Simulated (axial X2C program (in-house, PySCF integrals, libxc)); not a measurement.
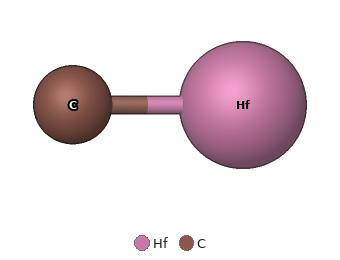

*The molecule at the reference distance of 1.838 Å.*

# Run report: HfC⁻, relativistic diatomic calculation

- system: HfC⁻, single determinant with Ω = 3/2 (not the lowest found).
- method: PBE0, two-component X2C with atomic mean-field Coulomb and Gaunt terms, Hf dyall-acv3z, C dyall-av3z (cores contracted) (axial X2C program (in-house, PySCF integrals, libxc))

### Results in brief

```
                 quantity                                                                 value
                  outcome                             converged; a filled level lies above zero
           bond length rₑ                                                               1.887 Å
                       ωₑ                                                            845.1 cm⁻¹
    energy at the minimum                                                  −15114.39919 hartree
depth below the fragments                                                               4.37 eV
                 hardware  1 thread of Arm Neoverse V1, 24 GiB of memory available, shared host
                wall time                                                                  16 s
              peak memory                                                              0.72 GiB
```

### Remarks

The highest filled level (PBE0, up to 0.33 eV) lies above zero. That is common for anions, where the functional's self-interaction leaves the outer electrons unbound; only the finite basis holds them, so such levels depend on it. To bear in mind: 9 of the 10 points asked for were kept.

### Input
```
{"zs": [72, 6], "q": -1, "bas": ["dyall-acv3z", "dyall-av3z"], "levels": ["PBE0", "HF", "PBE50"], "cc": true, "r0": 1.95, "thr": -1.0, "nmax": 90, "npts": 10, "nst": 2, "ntry": 6}
```

The line is the task of a batch: nuclear charges, charge, bases, the levels to run, a first guess of the distance and further settings. This report covers PBE0 with spin-orbit coupling. The log is that of the reference distance 1.838 Å, started from orbitals converged before.

Launched within a batch (the task file carries these settings):
```bash
python <driver script> task.json out
```

### Log
```
two-component X2C + atomic mean field  PBE0
basis functions 252  fitting functions 1265  grid points 5076
iter        total energy     max residual
   1     -15114.397778144     1.88e-05
   2     -15114.397778155     3.04e-05
   3     -15114.397778168     9.66e-06
   4     -15114.397778172     5.60e-06
   5     -15114.397778175     4.34e-06
   6     -15114.397778176     1.65e-06
converged
one-electron -20995.20887696  Coulomb 6087.26100883  exact exchange -78.20939510  xc functional -239.90502808  nuclear repulsion 124.37679821  atomic mean-field constant -12.71228507
```

### The points of the curve

```
R (Å)    E (hartree)  dipole (D; origin at the first atom, positive when the second is positive)  highest filled (eV)  lowest empty (eV)
1.599  −15114.331187                                                                       −2.56                −0.06               1.10
1.673  −15114.365247                                                                       −3.53                −0.17               1.39
1.728  −15114.381858                                                                       −4.19                −0.14               1.56
1.783  −15114.392336                                                                       −4.80                −0.07               1.72
1.838  −15114.397778                                                                       −5.35                 0.00               1.83
1.902  −15114.399073                                                                       −5.92                 0.07               1.87
1.967  −15114.396132                                                                       −6.43                 0.14               1.86
2.049  −15114.387851                                                                       −6.93                 0.23               1.85
2.151  −15114.373479                                                                       −7.16                 0.33               1.84
```

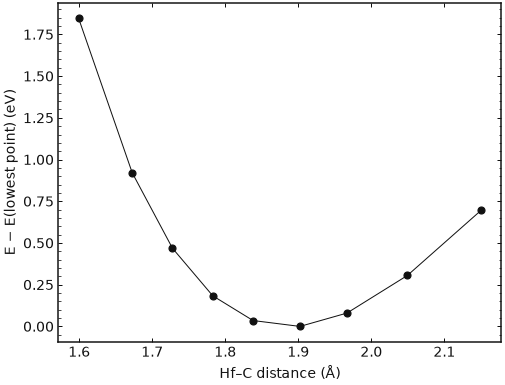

*Energy at 9 bond lengths, for one set of occupations held fixed; the line joins the points.*

A polynomial of degree 6 through 8 points gives rₑ = 1.887 Å, ωₑ = 845.1 cm⁻¹, ωₑxₑ = 3.2 cm⁻¹ and Bₑ = 0.4207 cm⁻¹. The minimum lies 4.37 eV below Hf + C⁻, each computed as one determinant at the same level.

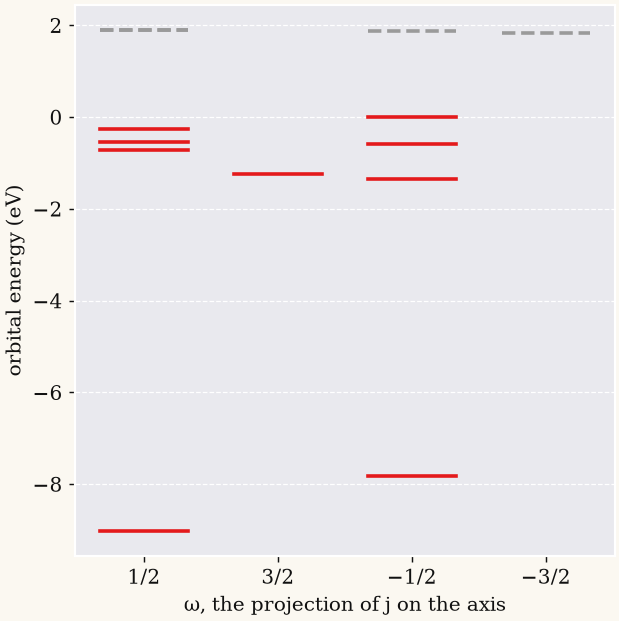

*Orbital energies near the frontier at 1.84 Å, filled (solid) and empty (dashed).*

The highest filled spinor (−1/2; 39 % C p, 37 % Hf d) lies at 0.00 eV, the lowest empty one (−3/2; 37 % C p, 31 % Hf p) at 1.83 eV.
